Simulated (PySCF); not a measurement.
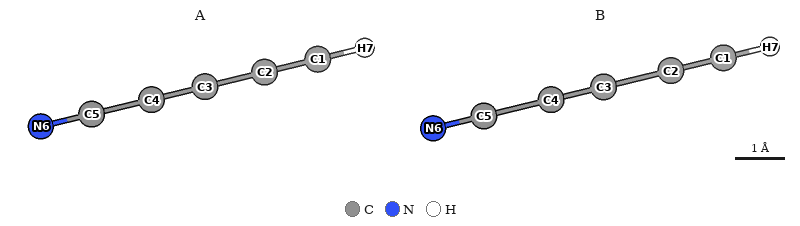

Two geometries of C5HN, drawn at one scale. One is the start of a relaxation, the other its converged end. The picture is a ball-and-stick view, seen at a tilt.

Computed with PySCF, PBE0-D3(BJ)/def2-SVP geometry optimisation, gas phase. 

Which geometry has the lower energy?

Answer. Structure A is the relaxed one. The start comes from MMFF94s. The largest move after the best rigid fit is that of C5, 0.18 Å. By element the largest moves are C 0.18 Å, N 0.17 Å, H 0.12 Å. Near-neighbour distances that change, for instance: C2–C3 1.540 → 1.364 Å, C4–C5 1.540 → 1.369 Å, C1–C2 1.200 → 1.217 Å, C1–H7 1.065 → 1.076 Å. After 5 geometry steps the energy has fallen by 105.9 kJ/mol. Largest force component: 6.6 eV/Å at the start, 0.015 eV/Å at the end.

Cost: the PBE0-D3(BJ)/def2-SVP geometry optimisation behind this (7 atoms in its input) needed 15 s (wall time) on one thread (processor not recorded).
